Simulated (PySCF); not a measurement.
# C3H12Si3: NMR shifts, electronic excitations and K edges in gas and solvents

Aim: compute the NMR shifts, electronic excitations and K edges of C3H12Si3 (`C=C[SiH2]C([SiH3])[SiH3]`), and see what a dielectric continuum does where one was used.

The runs use PySCF 2.14.0, with density-fitted response routines of our own; the level of theory stands in each step. All values are computed, except where a source is named. Atoms count from 0, in the outputs and in this text.

## 1. Starting geometry

18 atoms, charge 0, multiplicity 1; geometry from: GFN2-xTB.

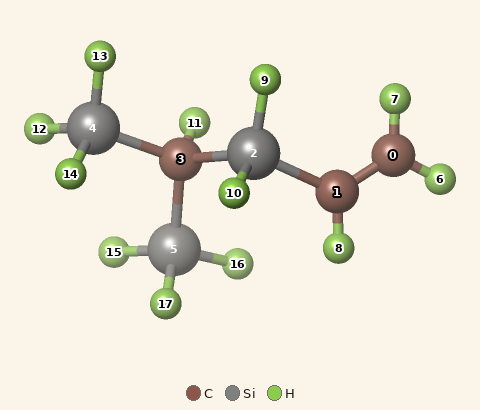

The starting geometry (carbon brown, silicon grey, hydrogen green), atoms numbered.

## 2. Relaxing the molecule at PBE0-D3(BJ)/def2-SVP

Job settings and geometry (Å):

```
{"job": {"xc": "PBE0", "basis": "def2-SVP", "d3": "d3bj", "grid": 1, "kind": "geom"}, "charge": 0, "multiplicity": 1}
C      3.211166    -0.434306    -0.283808
C      2.135421    -0.284565     0.471588
Si     0.740949     0.937242     0.146765
C     -0.826639     0.009262    -0.419928
Si    -2.302601     1.191401    -0.621188
Si    -1.241090    -1.494103     0.670706
H      3.985551    -1.155154    -0.065387
H      3.368463     0.166886    -1.165051
H      2.034482    -0.917402     1.345531
H      1.159440     1.889081    -0.892223
H      0.472144     1.669897     1.392585
H     -0.610560    -0.388248    -1.417044
H     -3.461713     0.464577    -1.149148
H     -1.961995     2.264497    -1.560160
H     -2.657317     1.785090     0.669297
H     -2.506646    -2.100419     0.245063
H     -0.190758    -2.510793     0.547894
H     -1.357057    -1.086626     2.072851
```

Started as:

```console
$ OMP_NUM_THREADS=1 python probes_run.py task.json out
```

This one command runs all jobs of the session in turn.

Output:

```text
step   0  E = -989.12515859  max force = 0.018466
step   1  E = -989.12894896  max force = 0.003159
step   2  E = -989.12913112  max force = 0.001820
step   3  E = -989.12920093  max force = 0.000611
step   4  E = -989.12922091  max force = 0.000381
step   5  E = -989.12924266  max force = 0.000493
step   6  E = -989.12925941  max force = 0.000535
step   7  E = -989.12927895  max force = 0.000868
step   8  E = -989.12928828  max force = 0.000697
step   9  E = -989.12929335  max force = 0.000241
optimisation converged
```

It took 3.2 min on 1 thread of Intel Xeon Platinum 8488C, shared host; peak memory 0.64 GiB.

Relaxation path:

| step | energy from step 0 (eV) | largest force component (eV/Å) |
| --- | --- | --- |
| 0 | 0.0000 | 0.9496 |
| 1 | -0.1031 | 0.1624 |
| 2 | -0.1081 | 0.0936 |
| 3 | -0.1100 | 0.0314 |
| 4 | -0.1105 | 0.0196 |
| 5 | -0.1111 | 0.0254 |
| 6 | -0.1116 | 0.0275 |
| 7 | -0.1121 | 0.0446 |
| 8 | -0.1124 | 0.0358 |
| 9 | -0.1125 | 0.0124 |

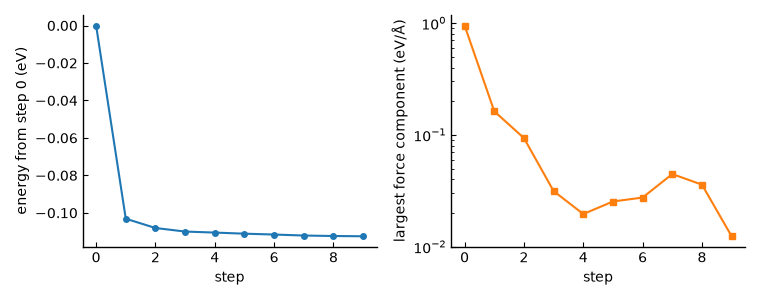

Energy and force, step by step.

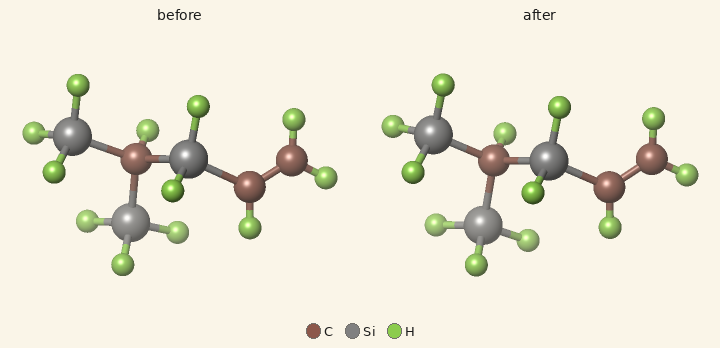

The geometry before (left) and after (right).

Distances of close pairs at the start and the end, largest changes first:

| bond | before (Å) | after (Å) | change (Å) |
| --- | --- | --- | --- |
| Si4–H14 | 1.464 | 1.495 | +0.031 |
| Si5–H17 | 1.465 | 1.496 | +0.031 |
| Si4–H13 | 1.466 | 1.496 | +0.030 |
| Si5–H15 | 1.466 | 1.496 | +0.030 |
| Si4–H12 | 1.466 | 1.495 | +0.029 |
| Si5–H16 | 1.467 | 1.495 | +0.028 |
| Si2–H10 | 1.470 | 1.498 | +0.028 |
| Si2–H9 | 1.470 | 1.497 | +0.027 |

The next job starts from the end point, and lists it.

| at the end point | value |
| --- | --- |
| point group (found at 0.08 Å tolerance) | C1 |
| rotational constants (GHz, main isotopes) | 2.596, 1.032, 0.795 |
| dipole moment (D) | 1.25 |

## 3. Nuclear shieldings: PBE0/pcSseg-1 in dichloromethane

Job settings and geometry (Å):

```
{"job": {"kind": "nmr", "xc": "PBE0", "basis": "pcSseg-1", "solvent": "dichloromethane", "pop": true}, "charge": 0, "multiplicity": 1}
C      3.295319    -0.565843    -0.439118
C      2.184514    -0.531162     0.306649
Si     0.814043     0.711796     0.038583
C     -0.801882    -0.113669    -0.491734
Si    -2.176973     1.153141    -0.734407
Si    -1.329439    -1.485681     0.687057
H      4.087578    -1.304301    -0.271855
H      3.466463     0.148544    -1.252776
H      2.079148    -1.275711     1.107114
H      1.259964     1.672717    -1.018573
H      0.549730     1.471699     1.302104
H     -0.613540    -0.583143    -1.475824
H     -3.369097     0.515540    -1.373605
H     -1.716042     2.281300    -1.602110
H     -2.591399     1.713684     0.588570
H     -2.678975    -2.017585     0.321083
H     -0.352195    -2.617024     0.658480
H     -1.394204    -0.954110     2.083648
```

Method: GIAO PBE0/pcSseg-1 NMR shielding, non-relativistic, IEF-PCM dichloromethane.

Output:

```text
coarse grid: 15576 points
cycle   1  E = -989.3501455777  dE =  4.116e-02  |g| = 4.108e-01  |ddm| = 3.707e+00
cycle   2  E = -989.3341046723  dE =  1.604e-02  |g| = 4.663e-01  |ddm| = 7.300e-01
cycle   3  E = -989.3914985526  dE = -5.739e-02  |g| = 6.014e-02  |ddm| = 4.600e-01
cycle   4  E = -989.3923400857  dE = -8.415e-04  |g| = 2.592e-02  |ddm| = 8.075e-02
cycle   5  E = -989.3925134946  dE = -1.734e-04  |g| = 6.177e-03  |ddm| = 2.418e-02
cycle   6  E = -989.3925212914  dE = -7.797e-06  |g| = 2.428e-03  |ddm| = 6.266e-03
final grid: 133872 points
cycle   7  E = -989.4272053010  dE = -1.504e-05  |g| = 6.674e-03  |ddm| = 2.038e-02
cycle   8  E = -989.4271949093  dE =  1.039e-05  |g| = 9.165e-03  |ddm| = 1.274e-02
cycle   9  E = -989.4272167682  dE = -2.186e-05  |g| = 8.292e-04  |ddm| = 7.407e-03
cycle  10  E = -989.4272169312  dE = -1.630e-07  |g| = 2.276e-04  |ddm| = 7.984e-04
cycle  11  E = -989.4272169433  dE = -1.214e-08  |g| = 7.030e-05  |ddm| = 2.260e-04
cycle  12  E = -989.4272169445  dE = -1.209e-09  |g| = 2.030e-05  |ddm| = 7.167e-05
cycle  13  E = -989.4272169446  dE = -1.028e-10  |g| = 2.450e-06  |ddm| = 2.390e-05
converged SCF energy = -989.4272169446

GIAO shielding tensors (ppm)
atom      isotropic    diamagn.    paramagn.     s11        s22        s33       span
  0 C       36.972     252.916    -215.943    -89.980     41.570    159.327    249.307
  1 C       43.052     263.254    -220.201    -80.041     30.954    178.244    258.285
  2 Si     383.673     882.772    -499.099    340.314    391.419    419.285     78.971
  3 C      203.709     264.317     -60.607    193.786    202.954    214.388     20.602
  4 Si     415.284     879.636    -464.352    378.107    394.381    473.364     95.257
  5 Si     417.088     880.685    -463.598    387.009    393.319    470.935     83.926
  6 H       24.728      27.483      -2.756     21.393     23.982     28.807      7.413
  7 H       24.794      30.435      -5.641     20.890     24.191     29.302      8.412
  8 H       24.641      32.174      -7.533     21.786     23.721     28.415      6.629
  9 H       26.918      31.698      -4.780     23.127     25.977     31.650      8.523
 10 H       26.945      30.822      -3.877     23.931     25.783     31.121      7.190
 11 H       31.718      34.109      -2.391     27.088     27.869     40.196     13.108
 12 H       27.200      28.547      -1.347     23.567     25.087     32.946      9.378
 13 H       27.218      28.706      -1.488     23.350     25.550     32.754      9.404
 14 H       27.433      28.910      -1.477     24.212     25.690     32.396      8.184
 15 H       27.248      29.254      -2.006     23.475     25.406     32.862      9.387
 16 H       27.080      30.016      -2.936     22.921     25.926     32.394      9.473
 17 H       27.343      29.861      -2.518     24.426     25.418     32.187      7.761
```

Run time: 63 s. Hardware: 1 thread of Intel Xeon Platinum 8488C, shared host; peak memory 1 GiB.

The references, computed at this level on geometries of the same kind, shield at (ppm): 1H TMS 31.24, 13C TMS 185.3, 29Si TMS 351.8. Their shielding less the atom's gives the shift. The references are single molecules in the same continuum. Atoms listed in one row are averaged.

| atoms | environment | σ (ppm) | δ (ppm) |
| --- | --- | --- | --- |
| C0 | terminal =CH2 carbon | 37.0 | 148.3 |
| C1 | alkene CH | 43.1 | 142.3 |
| C3 | sp3 CH bonded to 3 Si | 203.7 | -18.4 |
| H8 | hydrogen on an alkene CH | 24.64 | 6.60 |
| H6 | hydrogen on a terminal =CH2 carbon | 24.73 | 6.52 |
| H7 | hydrogen on a terminal =CH2 carbon | 24.79 | 6.45 |
| H9, H10 | hydrogen on a silicon bonded to 2 C | 26.93 | 4.31 |
| H12, H13, H14, H15, H16, H17 | hydrogen on a silicon bonded to C | 27.25 | 3.99 |
| H11 | hydrogen on an sp3 CH bonded to 3 Si | 31.72 | -0.48 |
| Si2 | silicon bonded to 2 C, 2 H | 383.7 | -31.9 |
| Si4, Si5 | silicon bonded to C, 3 H | 416.2 | -64.4 |

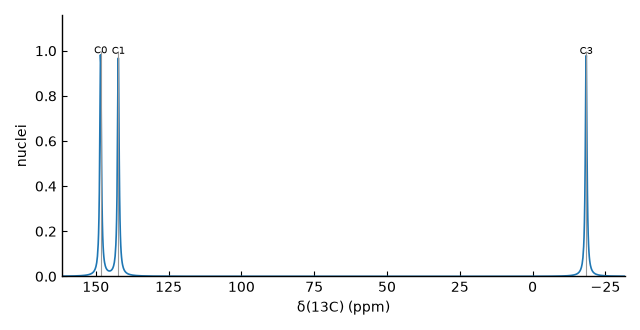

13C lines at the computed shifts, without couplings. Lines are broadened to a width of 0.67 ppm (Lorentzian).

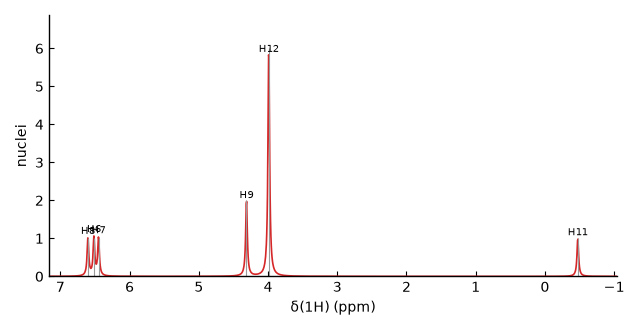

1H lines at the computed shifts, without couplings. Lines are broadened to a width of 0.03 ppm (Lorentzian).

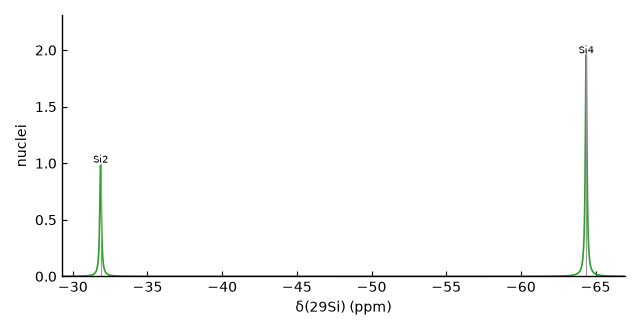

29Si lines at the computed shifts, without couplings. Lines are broadened to a width of 0.13 ppm (Lorentzian).

The run also stored atomic charges by several schemes (e):

| atoms | Mulliken | IAO | Hirshfeld | ESP fit |
| --- | --- | --- | --- | --- |
| C0 | -0.19 | -0.27 | -0.08 | -0.35 |
| C1 | -0.51 | -0.43 | -0.14 | -0.29 |
| Si2 | 0.71 | 0.75 | 0.32 | 0.39 |
| C3 | -1.10 | -0.94 | -0.28 | -0.42 |
| Si4, Si5 | 0.49 | 0.59 | 0.30 | 0.30 |

ESP fit charges:

C0 -0.35; C1 -0.29; Si2 0.39; C3 -0.42; Si4 0.30; Si5 0.30; H6 0.18; H7 0.18; H8 0.18; H9 -0.09; H10 -0.10; H11 0.20; H12 -0.08; H13 -0.09; H14 -0.08; H15 -0.08; H16 -0.08; H17 -0.08

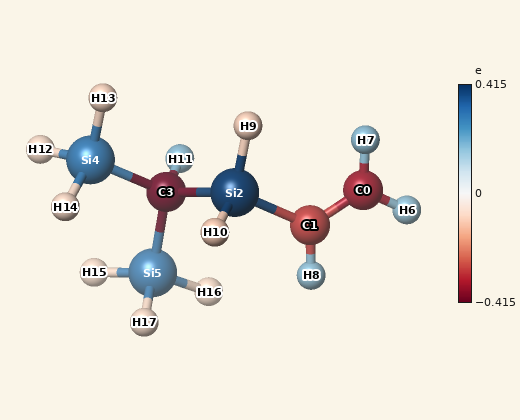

ESP fit charges, as colours on the atoms.

Mayer bond orders: C0–C1 1.98, C1–Si2 0.89, Si2–C3 0.86, C3–Si4 0.89, C3–Si5 0.89.

## 4. NMR shieldings: PBE0/pcSseg-1 in dimethylsulfoxide

The job, as its differences from that of step 3:

```diff
@@ -1,2 +1,2 @@
-{"job": {"kind": "nmr", "xc": "PBE0", "basis": "pcSseg-1", "solvent": "dichloromethane", "pop": true}, "charge": 0, "multiplicity": 1}
+{"job": {"kind": "nmr", "xc": "PBE0", "basis": "pcSseg-1", "solvent": "dimethylsulfoxide", "pop": false}, "charge": 0, "multiplicity": 1}
 C      3.295319    -0.565843    -0.439118
```

Level: GIAO PBE0/pcSseg-1 NMR shielding, non-relativistic, IEF-PCM dimethylsulfoxide.

Output:

```text
coarse grid: 15576 points
cycle   1  E = -989.3506267656  dE =  4.074e-02  |g| = 4.102e-01  |ddm| = 3.707e+00
cycle   2  E = -989.3349793715  dE =  1.565e-02  |g| = 4.644e-01  |ddm| = 7.295e-01
cycle   3  E = -989.3919268217  dE = -5.695e-02  |g| = 5.913e-02  |ddm| = 4.555e-01
cycle   4  E = -989.3927360291  dE = -8.092e-04  |g| = 2.546e-02  |ddm| = 7.893e-02
cycle   5  E = -989.3929042561  dE = -1.682e-04  |g| = 5.799e-03  |ddm| = 2.372e-02
cycle   6  E = -989.3929109534  dE = -6.697e-06  |g| = 2.335e-03  |ddm| = 5.907e-03
final grid: 133872 points
cycle   7  E = -989.4275923199  dE = -1.526e-05  |g| = 6.608e-03  |ddm| = 2.033e-02
cycle   8  E = -989.4275826190  dE =  9.701e-06  |g| = 8.977e-03  |ddm| = 1.251e-02
cycle   9  E = -989.4276035646  dE = -2.095e-05  |g| = 8.201e-04  |ddm| = 7.225e-03
cycle  10  E = -989.4276037241  dE = -1.594e-07  |g| = 2.214e-04  |ddm| = 7.826e-04
cycle  11  E = -989.4276037355  dE = -1.146e-08  |g| = 6.707e-05  |ddm| = 2.146e-04
cycle  12  E = -989.4276037366  dE = -1.075e-09  |g| = 2.112e-05  |ddm| = 6.978e-05
cycle  13  E = -989.4276037367  dE = -1.169e-10  |g| = 2.432e-06  |ddm| = 2.459e-05
converged SCF energy = -989.4276037367

GIAO shielding tensors (ppm)
atom      isotropic    diamagn.    paramagn.     s11        s22        s33       span
  0 C       36.673     252.960    -216.287    -90.330     40.804    159.546    249.877
  1 C       43.081     263.266    -220.185    -79.924     30.854    178.311    258.235
  2 Si     383.674     882.775    -499.101    340.184    391.417    419.421     79.237
  3 C      203.767     264.326     -60.559    193.897    203.055    214.349     20.452
  4 Si     415.154     879.626    -464.472    377.914    394.191    473.357     95.443
  5 Si     416.938     880.673    -463.735    386.843    393.179    470.792     83.949
  6 H       24.696      27.463      -2.767     21.366     23.955     28.767      7.402
  7 H       24.765      30.398      -5.633     20.858     24.159     29.276      8.418
  8 H       24.619      32.156      -7.537     21.785     23.689     28.383      6.598
  9 H       26.921      31.703      -4.782     23.132     25.978     31.652      8.520
 10 H       26.964      30.855      -3.891     23.955     25.807     31.130      7.174
 11 H       31.646      34.029      -2.382     26.997     27.780     40.163     13.167
 12 H       27.204      28.552      -1.348     23.574     25.089     32.949      9.375
 13 H       27.224      28.715      -1.491     23.359     25.554     32.757      9.398
 14 H       27.446      28.930      -1.484     24.231     25.705     32.403      8.172
 15 H       27.255      29.262      -2.007     23.487     25.414     32.866      9.379
 16 H       27.080      30.018      -2.938     22.920     25.925     32.395      9.474
 17 H       27.356      29.880      -2.523     24.441     25.434     32.194      7.754
```

It took 54 s on 1 thread of Intel Xeon Platinum 8488C, shared host; peak memory 0.97 GiB.

This run: δ C0 148.8, C1 142.4, C3 -18.3, Si2 -31.9, H8 6.62, H6 6.54 ppm.

## 5. Ultraviolet spectrum: CAM-B3LYP/def2-SVPD

The job, as its differences from that of step 4:

```diff
@@ -1,2 +1,2 @@
-{"job": {"kind": "nmr", "xc": "PBE0", "basis": "pcSseg-1", "solvent": "dimethylsulfoxide", "pop": false}, "charge": 0, "multiplicity": 1}
+{"job": {"kind": "uv", "xc": "CAM-B3LYP", "basis": "def2-SVPD", "dynamic": true, "nstates": 6, "ntriplets": 0}, "charge": 0, "multiplicity": 1}
 C      3.295319    -0.565843    -0.439118
```

With the program's defaults for keys left out, this is: TDDFT CAM-B3LYP/def2-SVPD, vertical, gas phase, core orbitals frozen in the response.

Output:

```text
coarse grid: 15576 points
cycle   1  E = -989.4034450509  dE =  7.024e-02  |g| = 3.532e-01  |ddm| = 5.026e+00
cycle   2  E = -989.4180140566  dE = -1.457e-02  |g| = 2.792e-01  |ddm| = 9.035e-01
cycle   3  E = -989.4382241682  dE = -2.021e-02  |g| = 5.565e-02  |ddm| = 3.976e-01
cycle   4  E = -989.4390310633  dE = -8.069e-04  |g| = 2.260e-02  |ddm| = 1.281e-01
cycle   5  E = -989.4391737718  dE = -1.427e-04  |g| = 4.866e-03  |ddm| = 4.198e-02
cycle   6  E = -989.4391801332  dE = -6.361e-06  |g| = 1.271e-03  |ddm| = 8.855e-03
final grid: 133872 points
cycle   7  E = -989.5754571667  dE = -1.553e-05  |g| = 2.558e-03  |ddm| = 5.464e-02
cycle   8  E = -989.5754570224  dE =  1.443e-07  |g| = 2.766e-03  |ddm| = 8.795e-03
cycle   9  E = -989.5754590029  dE = -1.980e-06  |g| = 2.304e-04  |ddm| = 3.268e-03
cycle  10  E = -989.5754590155  dE = -1.258e-08  |g| = 1.191e-04  |ddm| = 5.067e-04
cycle  11  E = -989.5754590195  dE = -4.021e-09  |g| = 2.673e-05  |ddm| = 2.688e-04
cycle  12  E = -989.5754590197  dE = -1.960e-10  |g| = 8.776e-06  |ddm| = 4.678e-05
converged SCF energy = -989.5754590197

Static polarisability (au): isotropic 119.155, principal 97.556 117.484 142.425

Singlet excitations
state   eV       nm        f      main configurations
  1   6.6388    186.8   0.01315   H-1->L 0.60, H-3->L 0.15
  2   7.0797    175.1   0.53907   H->L 0.89
  3   7.5382    164.5   0.02655   H->L+1 0.40, H->L+2 0.28, H->L+3 0.13
  4   7.7123    160.8   0.02071   H-2->L 0.63, H->L+2 0.14
  5   7.8069    158.8   0.01568   H->L+2 0.19, H->L+1 0.17, H-2->L 0.14
  6   7.9490    156.0   0.00320   H->L+5 0.48, H->L+3 0.15
```

It took 85 s on 1 thread of Intel Xeon Platinum 8488C, shared host; peak memory 1.2 GiB.

Frontier orbitals and where they lie:

| orbital | eV | atoms |
| --- | --- | --- |
| HOMO−3 | -10.64 | Si5 15 %, Si2 12 %, C1 12 % |
| HOMO−2 | -10.09 | C3 25 %, Si2 14 %, Si5 13 % |
| HOMO−1 | -9.89 | C3 20 %, C1 17 %, Si4 11 % |
| HOMO | -9.28 | C1 31 %, C0 31 %, C3 10 % |
| LUMO | 0.48 | C0 32 %, C1 26 %, Si2 9 % |
| LUMO+1 | 1.13 | Si5 16 %, Si4 16 %, Si2 12 % |
| LUMO+2 | 1.30 | Si5 18 %, Si4 11 %, C3 8 % |

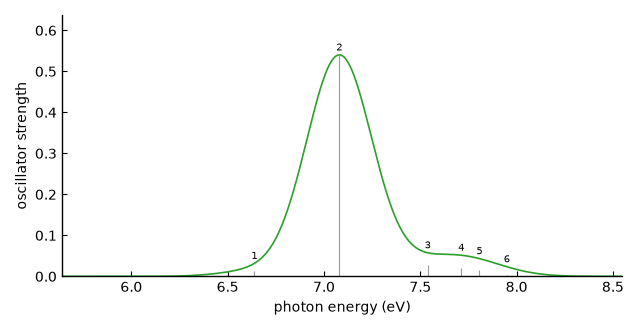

Absorption spectrum from the 6 singlet states computed; above the last one it falls off for lack of states. Lines are broadened to a width of 0.40 eV (Gaussian).

Ground-state properties from the same run:

| property | computed |
| --- | --- |
| dipole moment (D) | 1.19 |
| polarisability (Å³) | 17.66 |
| HOMO–LUMO gap (eV) | 9.76 |
| −ε(HOMO) (eV) | 9.28 |
| C6 with itself (au) | 4899 |

## 6. TDDFT and polarisability: CAM-B3LYP/def2-SVPD in dichloromethane

The job, as its differences from that of step 5:

```diff
@@ -1,2 +1,2 @@
-{"job": {"kind": "uv", "xc": "CAM-B3LYP", "basis": "def2-SVPD", "dynamic": true, "nstates": 6, "ntriplets": 0}, "charge": 0, "multiplicity": 1}
+{"job": {"kind": "uv", "xc": "CAM-B3LYP", "basis": "def2-SVPD", "solvent": "dichloromethane", "nstates": 6, "ntriplets": 0}, "charge": 0, "multiplicity": 1}
 C      3.295319    -0.565843    -0.439118
```

With the program's defaults for keys left out, this is: TDDFT CAM-B3LYP/def2-SVPD, vertical, IEF-PCM dichloromethane (non-equilibrium linear response), core orbitals frozen in the response.

Output:

```text
coarse grid: 15576 points
cycle   1  E = -989.4061754547  dE =  6.806e-02  |g| = 3.499e-01  |ddm| = 5.028e+00
cycle   2  E = -989.4210187341  dE = -1.484e-02  |g| = 2.730e-01  |ddm| = 9.425e-01
cycle   3  E = -989.4404903574  dE = -1.947e-02  |g| = 5.224e-02  |ddm| = 3.965e-01
cycle   4  E = -989.4412069869  dE = -7.166e-04  |g| = 2.002e-02  |ddm| = 1.246e-01
cycle   5  E = -989.4413205736  dE = -1.136e-04  |g| = 3.515e-03  |ddm| = 3.853e-02
cycle   6  E = -989.4413239602  dE = -3.387e-06  |g| = 9.066e-04  |ddm| = 7.654e-03
final grid: 133872 points
cycle   7  E = -989.5775874500  dE = -1.586e-05  |g| = 2.324e-03  |ddm| = 5.429e-02
cycle   8  E = -989.5775876630  dE = -2.131e-07  |g| = 2.295e-03  |ddm| = 8.724e-03
cycle   9  E = -989.5775890266  dE = -1.364e-06  |g| = 2.107e-04  |ddm| = 2.825e-03
cycle  10  E = -989.5775890377  dE = -1.110e-08  |g| = 1.130e-04  |ddm| = 4.951e-04
cycle  11  E = -989.5775890415  dE = -3.781e-09  |g| = 1.689e-05  |ddm| = 2.735e-04
cycle  12  E = -989.5775890416  dE = -9.436e-11  |g| = 8.587e-06  |ddm| = 4.337e-05
converged SCF energy = -989.5775890416

Static polarisability (au): isotropic 156.634, principal 133.670 155.416 180.816

Singlet excitations
state   eV       nm        f      main configurations
  1   6.5959    188.0   0.02368   H-1->L 0.60, H-3->L 0.15
  2   6.9288    178.9   0.67778   H->L 0.87
  3   7.5461    164.3   0.03622   H->L+1 0.38, H->L+2 0.23, H->L+3 0.18
  4   7.7067    160.9   0.01782   H-2->L 0.63, H->L+2 0.14
  5   7.8139    158.7   0.02710   H->L+2 0.20, H-2->L 0.15, H->L+1 0.12
  6   7.9449    156.1   0.00375   H->L+5 0.26, H->L+6 0.24, H->L+3 0.13
```

It took 74 s on 1 thread of Intel Xeon Platinum 8488C, shared host; peak memory 1.2 GiB.

In short: HOMO -9.15 eV, LUMO 0.62 eV; lowest singlet 6.60 eV.

[end of part 1 of 2]
